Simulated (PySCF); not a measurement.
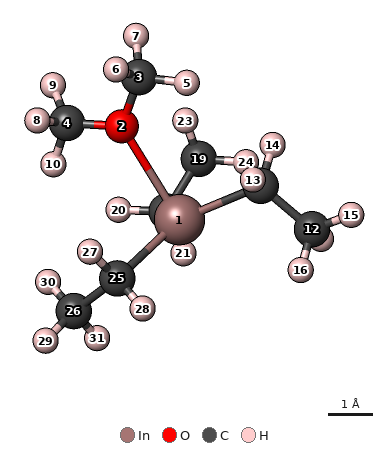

C8H21InO, before the relaxation. A ball-and-stick model, seen face on.

The start comes from GFN2-xTB. Its atoms were then displaced at random by about 0.03 Å.

All numbers below come from PBE0-D3(BJ)/def2-SVP geometry optimisation, gas phase (PySCF).

```xyz
31

In    0.1234   -0.2251   -0.7032
O     0.0276   -0.2908    1.8384
C     1.0669   -0.3529    2.7162
C    -1.1085   -0.4056    2.4625
H     2.0225   -0.2543    2.1148
H     1.1340   -1.2963    3.2550
H     1.1001    0.4538    3.4844
H    -1.2469   -1.3659    2.9614
H    -1.3726    0.4041    3.2632
H    -1.9638   -0.3493    1.7146
C     2.3106   -0.0851   -0.8068
C     2.8205    0.1119   -2.2534
H     2.6710   -0.9709   -0.4549
H     2.6533    0.7596   -0.1980
H     3.8805    0.1240   -2.3359
H     2.4624   -0.6770   -2.8759
H     2.4059    1.0663   -2.6993
C    -1.1303    1.8235   -0.7395
C    -0.3034    2.9105   -0.1202
H    -2.1253    1.6972   -0.2127
H    -1.3943    2.0568   -1.8224
H    -0.8237    3.8181   -0.1752
H    -0.0384    2.7372    0.8475
H     0.6278    3.0887   -0.6799
C    -1.0237   -2.1411   -1.0245
C    -2.5777   -1.8300   -1.3380
H    -0.9734   -2.7770   -0.0906
H    -0.5807   -2.6242   -1.8269
H    -3.0638   -2.8352   -1.5234
H    -3.0601   -1.3107   -0.5565
H    -2.6811   -1.2712   -2.2272
```

**Where does the relaxation end?**

Over 12 geometry steps the energy falls by 1.491 eV. The atom that moves furthest after the best rigid fit is H23 (0.40 Å). By element the largest moves are H 0.40 Å, C 0.24 Å, O 0.17 Å, In 0.09 Å. Near-neighbour distances that change, for instance: In1–C18 2.402 → 2.196 Å, In1–O2 2.544 → 2.434 Å, O2–C4 1.301 → 1.404 Å, C25–C26 1.616 → 1.524 Å. Bond angles that change, for instance: C25–C26–H29 105.9° → 112.9°, O2–C4–H9 117.7° → 110.9°, H27–C25–H28 111.0° → 105.3°.

The structure at the end:

```xyz
31

In    0.0755   -0.1530   -0.7265
O    -0.0130   -0.1890    1.7058
C     1.0924   -0.3525    2.5572
C    -1.2580   -0.2603    2.3511
H     1.9987   -0.2819    1.9432
H     1.0674   -1.3377    3.0566
H     1.1139    0.4392    3.3274
H    -1.4051   -1.2469    2.8260
H    -1.3487    0.5268    3.1207
H    -2.0363   -0.1087    1.5920
C     2.2699   -0.0924   -0.8472
C     2.7907    0.0959   -2.2694
H     2.6723   -1.0259   -0.4174
H     2.6278    0.7292   -0.2027
H     3.8936    0.1445   -2.3167
H     2.4842   -0.7299   -2.9331
H     2.4148    1.0265   -2.7267
C    -1.0117    1.7538   -0.7950
C    -0.3537    2.8397    0.0484
H    -2.0541    1.5845   -0.4745
H    -1.0765    2.0720   -1.8500
H    -0.9030    3.7982    0.0216
H    -0.2784    2.5443    1.1085
H     0.6749    3.0508   -0.2885
C    -1.0008   -2.0463   -1.0030
C    -2.5100   -1.9180   -1.1683
H    -0.7545   -2.6812   -0.1336
H    -0.5588   -2.5602   -1.8738
H    -3.0126   -2.8941   -1.2958
H    -2.9846   -1.4330   -0.2982
H    -2.7778   -1.3051   -2.0446
```

The end point in the same view:

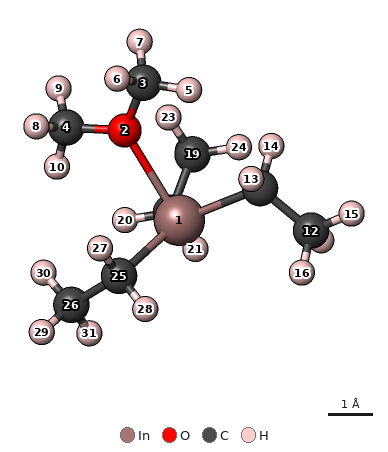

Cost: the PBE0-D3(BJ)/def2-SVP geometry optimisation behind this (31 atoms in its input) took 11 min (wall time) on 2 threads of Intel Xeon Platinum 8259CL, with a peak memory of 1.6 GiB. The host was shared with other jobs, which can slow a run.
